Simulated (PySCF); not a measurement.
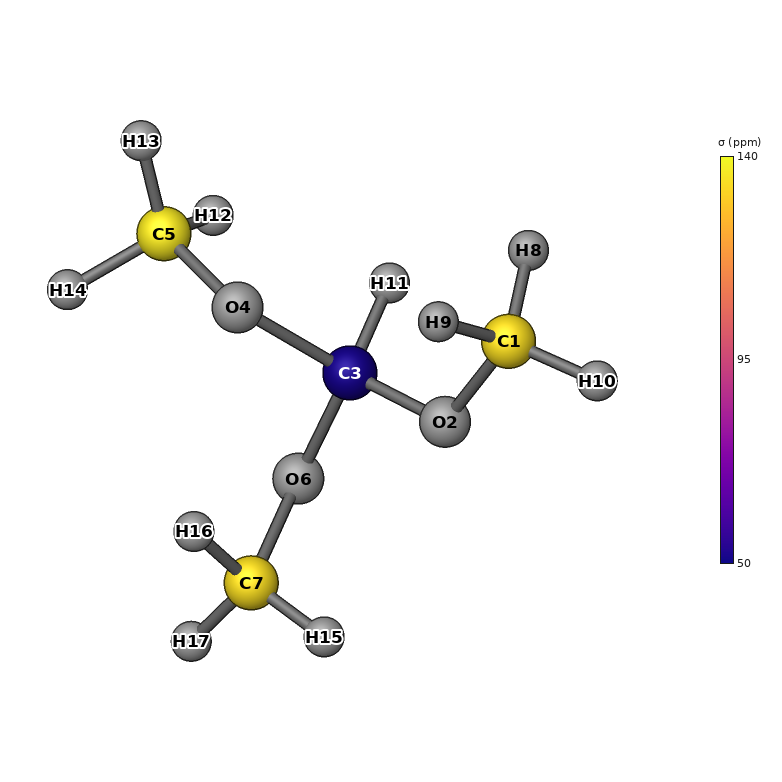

Atoms are coloured by their isotropic NMR shieldings (C only, the others grey). Geometry: a frame of a GFN2-xTB molecular-dynamics simulation, not a minimum. Properties computed with GIAO PBE0/pcSseg-1 NMR shielding, non-relativistic, gas phase (PySCF 2.14.0).

Give the isotropic NMR shieldings of the C atoms atom by atom.

```
atom  σ (ppm)
  C1    134.3
  C3     51.5
  C5    136.2
  C7    134.3
```

The PBE0/pcSseg-1 NMR shielding run behind this (17 atoms in its input) took 48 s (wall time) on one thread (processor not recorded).
